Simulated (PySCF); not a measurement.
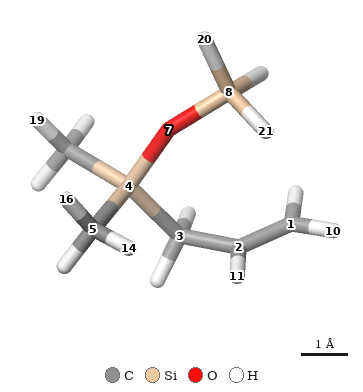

This is the input geometry for a relaxation of C5H14OSi2. The picture is a stick view, seen at a tilt.

The start comes from GFN2-xTB. Its atoms were then displaced at random by about 0.01 Å.

Level of theory: PBE0-D3(BJ)/def2-SVP geometry optimisation, gas phase in PySCF 2.14.0, density-fitted response routines.

```xyz
22

C     2.1937    1.7294    0.6216
C     1.8596    0.4686    0.7091
C     1.4387   -0.3847   -0.4416
Si   -0.3904   -0.7612   -0.3759
C    -0.8096   -2.0708    0.9520
C    -1.0428   -1.3061   -2.0873
O    -1.2165    0.5991    0.0124
Si   -1.4357    2.1089    0.5720
H     2.1823    2.2686   -0.3135
H     2.4344    2.3449    1.4868
H     1.8558   -0.0151    1.6878
H     2.0205   -1.3193   -0.4003
H     1.6735    0.1294   -1.3795
H    -0.4853   -1.7355    1.9485
H    -0.3283   -3.0221    0.7440
H    -1.8751   -2.2345    1.0393
H    -0.5375   -2.2053   -2.4152
H    -0.8723   -0.5389   -2.8275
H    -2.1075   -1.5179   -2.0638
H    -2.9310    2.2607    0.5994
H    -0.8863    2.1927    1.9054
H    -0.8053    3.0134   -0.3613
```

Q: What does the optimiser find from here?

A: Over 11 geometry steps the energy falls by 0.281 eV. H12 moves most after the best rigid fit: 0.47 Å. By element the largest moves are H 0.47 Å, C 0.25 Å, O 0.21 Å, Si 0.10 Å. Near-neighbour distances that change, for instance: Si8–H21 1.445 → 1.494 Å, Si4–C5 1.912 → 1.871 Å, C1–C2 1.307 → 1.337 Å, Si4–O7 1.638 → 1.666 Å. Among the angles between lasting bonds that change: Si4–O7–Si8 157.1° → 149.9°, O7–Si8–H20 103.5° → 108.0°, H20–Si8–H22 112.5° → 108.4°. Cost: 6.8 min on 1 thread of Arm Neoverse N1 (shared host).

History of the run:

```json
{"step": "0", "E − E(0), eV": "0.0000"}
{"step": "1", "E − E(0), eV": "-0.2530"}
{"step": "2", "E − E(0), eV": "-0.2645"}
{"step": "3", "E − E(0), eV": "-0.2668"}
{"step": "4", "E − E(0), eV": "-0.2681"}
{"step": "5", "E − E(0), eV": "-0.2703"}
{"step": "6", "E − E(0), eV": "-0.2736"}
{"step": "7", "E − E(0), eV": "-0.2766"}
{"step": "8", "E − E(0), eV": "-0.2788"}
{"step": "9", "E − E(0), eV": "-0.2799"}
{"step": "10", "E − E(0), eV": "-0.2804"}
{"step": "11", "E − E(0), eV": "-0.2807"}
```

The structure at the end:

```xyz
22

C     2.1371    1.6458    0.8527
C     1.8900    0.3457    0.6650
C     1.3718   -0.2710   -0.5892
Si   -0.4541   -0.7534   -0.4408
C    -0.7068   -1.9301    0.9922
C    -1.0564   -1.4925   -2.0481
O    -1.3422    0.6259   -0.1511
Si   -1.4555    2.1445    0.4859
H     2.0146    2.3737    0.0442
H     2.4762    2.0270    1.8191
H     2.0348   -0.3359    1.5135
H     1.9353   -1.1872   -0.8426
H     1.4734    0.4207   -1.4425
H    -0.3669   -1.4789    1.9373
H    -0.1534   -2.8708    0.8422
H    -1.7737   -2.1784    1.1034
H    -0.4968   -2.4084   -2.2960
H    -0.9319   -0.7798   -2.8779
H    -2.1244   -1.7518   -1.9834
H    -2.8725    2.5967    0.3520
H    -1.0818    2.1590    1.9323
H    -0.5819    3.1037   -0.2556
```

After the run, drawn alike:

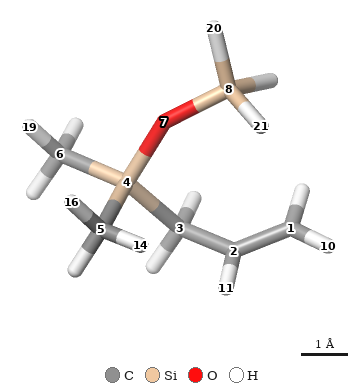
